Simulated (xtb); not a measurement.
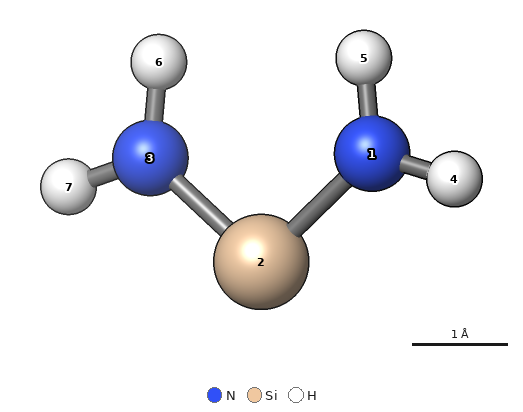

*The structure as given in the input (ball-and-stick view, seen at a tilt; atoms are numbered from 1 in the order of the input).*

Bond lengths as drawn: H–N 1.00 to 1.01 Å and N–Si 1.72 Å.

## SiN₂H₄ (charge +1): energy and gradient calculation

- system: SiN₂H₄, charge +1, multiplicity 2
- method: GFN1-xTB (xtb 6.7.1 later snapshot)

The geometry is that of the parent species in another charge or spin state. The geometry comes from this level: GFN2-xTB.

Input file (geom.xyz)
```
7
H4N2Si
N     -1.215580     0.313680    -0.353350
Si    -0.193810    -1.064350    -0.430540
N      1.201820    -0.396770     0.314850
H     -2.159730     0.312270    -0.696390
H     -0.957000     1.207710     0.044260
H      1.278090     0.548850     0.665080
H      2.046210    -0.921400     0.456100
```

Run as:
```bash
xtb --json --gfn 1 --grad -c 1 --uhf 1 -- geom.xyz | tee geom.out
```

The program's output
```
* xtb version 6.7.1
   ID    Z sym.   atoms
    1    7 N      1, 3
    2   14 Si     2
    3    1 H      4-7

           -------------------------------------------------
          |                Calculation Setup                |
           -------------------------------------------------

          program call               : xtb --json --gfn 1 --grad -c 1 --uhf 1 -- geom.xyz
          coordinate file            : geom.xyz
          omp threads                :                     1

           -------------------------------------------------
          |                 G F N 1 - x T B                 |
           -------------------------------------------------

      * Hamiltonian:
        H0-scaling (s, p, d)           1.850000    2.250000    2.000000
        zeta-weighting                 0.000000
      * Dispersion:
        s8                             2.400000
        a1                             0.630000
        a2                             5.000000
        s9                             0.000000
      * Repulsion:
        kExp                           1.500000
        rExp                           1.000000
      * Coulomb:
        alpha                          2.000000
        third order                    atomic
        anisotropic                    false
      * Halogen bond correction:
        rad-scale                      1.300000
        damping                        0.440000

          ...................................................
          :                      SETUP                      :
          :.................................................:
          :  # basis functions                  26          :
          :  # atomic orbitals                  25          :
          :  # shells                           15          :
          :  # electrons                        17          :
          :  # halogen bonds                     0          :
          :  max. iterations                   250          :
          :  Hamiltonian                  GFN1-xTB          :
          :  restarted?                      false          :
          :  GBSA solvation                  false          :
          :  PC potential                    false          :
          :  electronic temp.          300.0000000     K    :
          :  accuracy                    1.0000000          :
          :  -> integral cutoff          0.2500000E+02      :
          :  -> integral neglect         0.1000000E-07      :
          :  -> SCF convergence          0.1000000E-05 Eh   :
          :  -> wf. convergence          0.2000000E-04 e    :
          :  Broyden damping             0.4000000          :
          :  net charge                          1          :
          :  unpaired electrons                  1          :
          ...................................................

 iter      E             dE          RMSdq      gap      omega  full diag
   1    -10.0263759 -0.100264E+02  0.665E+00    4.52       0.0  T
   2    -10.0367020 -0.103261E-01  0.437E+00    4.74       1.0  T
   3     -9.8842934  0.152409E+00  0.371E+00    3.92       1.0  T
   4    -10.0491674 -0.164874E+00  0.144E+00    4.59       1.0  T
   5    -10.0580600 -0.889265E-02  0.536E-01    4.51       1.0  T
   6    -10.0599309 -0.187090E-02  0.105E-01    4.46       1.0  T
   7    -10.0599757 -0.447368E-04  0.426E-02    4.45       1.0  T
   8    -10.0599793 -0.362881E-05  0.236E-02    4.44       1.6  T
   9    -10.0599821 -0.276797E-05  0.771E-03    4.45       4.9  T
  10    -10.0599824 -0.319226E-06  0.376E-04    4.45     100.5  T
  11    -10.0599824 -0.713673E-09  0.660E-05    4.45     572.2  T
  12    -10.0599824 -0.217337E-10  0.172E-05    4.45    2196.4  T

   *** convergence criteria satisfied after 12 iterations ***

         #    Occupation            Energy/Eh            Energy/eV
      -------------------------------------------------------------
         1        2.0000           -0.9550317             -25.9877
       ...           ...                  ...                  ...
         3        2.0000           -0.7902059             -21.5026
         4        2.0000           -0.7631958             -20.7676
         5        2.0000           -0.7441356             -20.2490
         6        2.0000           -0.6975151             -18.9804
         7        2.0000           -0.6501623             -17.6918
         8        2.0000           -0.6332396             -17.2313
         9        1.0000           -0.6142528             -16.7147 (HOMO)
        10                         -0.4508580             -12.2685 (LUMO)
        11                         -0.3978037             -10.8248
        12                         -0.3674107              -9.9978
        13                         -0.2939412              -7.9985
        14                         -0.2882806              -7.8445
       ...                                ...                  ...
        25                          1.0242456              27.8711
      -------------------------------------------------------------
                  HL-Gap            0.1633948 Eh            4.4462 eV
             Fermi-level           -0.5781508 Eh          -15.7323 eV

 SCC (total)                   0 d,  0 h,  0 min,  0.004 sec
 SCC setup                      ...        0 min,  0.000 sec (  1.689%)
 Dispersion                     ...        0 min,  0.000 sec (  0.733%)
 classical contributions        ...        0 min,  0.000 sec (  0.158%)
 integral evaluation            ...        0 min,  0.001 sec ( 21.362%)
 iterations                     ...        0 min,  0.002 sec ( 39.548%)
 molecular gradient             ...        0 min,  0.001 sec ( 33.211%)
 printout                       ...        0 min,  0.000 sec (  3.001%)

         :::::::::::::::::::::::::::::::::::::::::::::::::::::
         ::                     SUMMARY                     ::
         :::::::::::::::::::::::::::::::::::::::::::::::::::::
         :: total energy              -9.953700001970 Eh    ::
         :: gradient norm              0.037656664608 Eh/a0 ::
         :: HOMO-LUMO gap              4.446199861347 eV    ::
         ::.................................................::
         :: SCC energy               -10.059982394356 Eh    ::
         :: -> electrostatic           0.108931061156 Eh    ::
         :: repulsion energy           0.108034524567 Eh    ::
         :: dispersion energy         -0.001752132180 Eh    ::
         :: halogen bond corr.         0.000000000000 Eh    ::
         :: add. restraining           0.000000000000 Eh    ::
         :: total charge               1.000000000001 e     ::
         :::::::::::::::::::::::::::::::::::::::::::::::::::::

           -------------------------------------------------
          |                Property Printout                |
           -------------------------------------------------

    * Orbital Energies and Occupations

         #    Occupation            Energy/Eh            Energy/eV
      -------------------------------------------------------------
         1        2.0000           -0.9550317             -25.9877
         2        2.0000           -0.9448181             -25.7098
         3        2.0000           -0.7902059             -21.5026
         4        2.0000           -0.7631958             -20.7676
         5        2.0000           -0.7441356             -20.2490
         6        2.0000           -0.6975151             -18.9804
         7        2.0000           -0.6501623             -17.6918
         8        2.0000           -0.6332396             -17.2313
         9        1.0000           -0.6142528             -16.7147 (HOMO)
        10                         -0.4508580             -12.2685 (LUMO)
        11                         -0.3978037             -10.8248
        12                         -0.3674107              -9.9978
        13                         -0.2939412              -7.9985
        14                         -0.2882806              -7.8445
        15                         -0.2735955              -7.4449
        16                         -0.2176927              -5.9237
        17                         -0.2147016              -5.8423
        18                         -0.2011559              -5.4737
        19                         -0.1254027              -3.4124
        20                          0.1060254               2.8851
       ...                                ...                  ...
        25                          1.0242456              27.8711
      -------------------------------------------------------------
                  HL-Gap            0.1633948 Eh            4.4462 eV
             Fermi-level           -0.5781508 Eh          -15.7323 eV

  Mulliken/CM5 charges         n(s)   n(p)   n(d)
     1     -0.38761 -0.79856   1.431  3.957  0.000
     2      0.69883  0.74632   1.432  1.137  0.731
     3     -0.38777 -0.79929   1.431  3.957  0.000
     4      0.26545  0.45980   0.735  0.000  0.000
     5      0.27279  0.46563   0.727  0.000  0.000
     6      0.27285  0.46604   0.727  0.000  0.000
     7      0.26547  0.46005   0.735  0.000  0.000

Wiberg/Mayer (AO) data.
largest (>0.10) Wiberg bond orders for each atom

 ---------------------------------------------------------------------------
     #   Z sym  total        # sym  WBO       # sym  WBO       # sym  WBO
 ---------------------------------------------------------------------------
     1   7      3.320 --     2      1.511     4      0.879     5      0.856
     2  14      3.228 --     1      1.511     3      1.511
     3   7      3.320 --     2      1.511     7      0.879     6      0.856
     4   1      0.932 --     1      0.879
     5   1      0.925 --     1      0.856
     6   1      0.925 --     3      0.856
     7   1      0.932 --     3      0.879
 ---------------------------------------------------------------------------

Topologies differ in total number of bonds
Writing topology from bond orders to xtbtopo.mol

 dipole moment from electron density (au)
     X       Y       Z
  -0.2366  -1.2854  -0.5097  total (Debye):    3.566

           -------------------------------------------------
          | TOTAL ENERGY               -9.953700001970 Eh   |
          | GRADIENT NORM               0.037656664608 Eh/α |
          | HOMO-LUMO GAP               4.446199861347 eV   |
           -------------------------------------------------

------------------------------------------------------------------------
------------------------------------------------------------------------
 total:
 *  cpu-time:     0 d,  0 h,  0 min,  0.009 sec
 * ratio c/w:     1.000 speedup
 SCF:
 *  cpu-time:     0 d,  0 h,  0 min,  0.004 sec
 * ratio c/w:     0.999 speedup
```

Standard error
```
normal termination of xtb
```

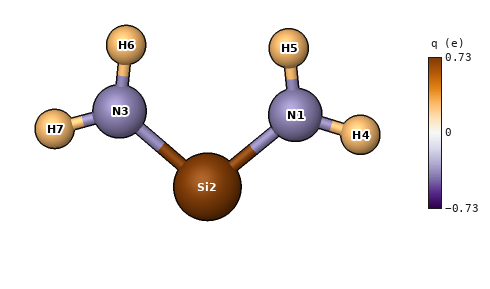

*Mulliken charges, as the colour of each atom (ball-and-stick view, seen at a tilt; atoms are numbered from 1 in the order of the input).*

By element: N −0.39, Si +0.70 and H +0.27 e.

Results in brief

```json
{"quantity": "outcome", "value": "converged"}
{"quantity": "electrons treated", "value": "17"}
{"quantity": "total energy", "value": "−9.953700 hartree"}
{"quantity": "dispersion energy", "value": "−0.001752 hartree"}
{"quantity": "basis functions", "value": "26"}
{"quantity": "largest force", "value": "1.520 eV/Å"}
{"quantity": "hardware", "value": "1 thread of Arm Neoverse V1, 24 GiB of memory available, shared host"}
{"quantity": "peak memory", "value": "0.073 GiB"}
```

The record of the run, not the program, notes: no spin polarisation: high-spin states lie too high.
